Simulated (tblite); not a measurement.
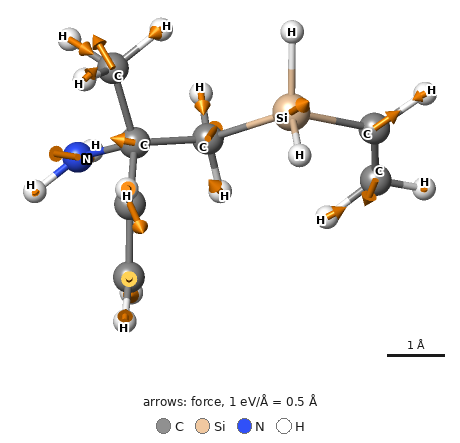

Starting geometry of C7H15NSi with the computed forces as orange arrows. The picture is a ball-and-stick view, seen from a free direction.

These are results of tblite, GFN2-xTB geometry optimisation, gas phase, not measurements. 

What follows when this structure is relaxed?

It isn't relaxed: the largest force vector, on the N atom, is 2.26 eV/Å. The final displacements have little in common with the starting forces (cosine between the two patterns 0.17). After 191 geometry steps the energy has fallen by 78.1 kJ/mol. The atom that moves furthest after the best rigid fit is an H atom (1.39 Å). By element the largest moves are H 1.39 Å, C 0.60 Å, N 0.16 Å, Si 0.13 Å. Near-neighbour distances that change, for instance: C–Si 1.849 → 1.902 Å, C–H 1.137 → 1.086 Å, C–C 1.493 → 1.538 Å, C–N 1.422 → 1.460 Å. Bond angles that change, for instance: H–N–H 118.2° → 108.1°, C–N–H 119.7° → 110.5°, N–C–C 106.7° → 114.3°. Among other motions, groups turn about C–C by about 45°, C–C by about 45°, C–Si by about 40°.

Run time: the GFN2-xTB geometry optimisation behind this (24 atoms in its input) took 1.9 s of wall time on one thread of Arm Neoverse V1, with a peak memory of 0.18 GiB. The host was shared with other jobs, which can slow a run.
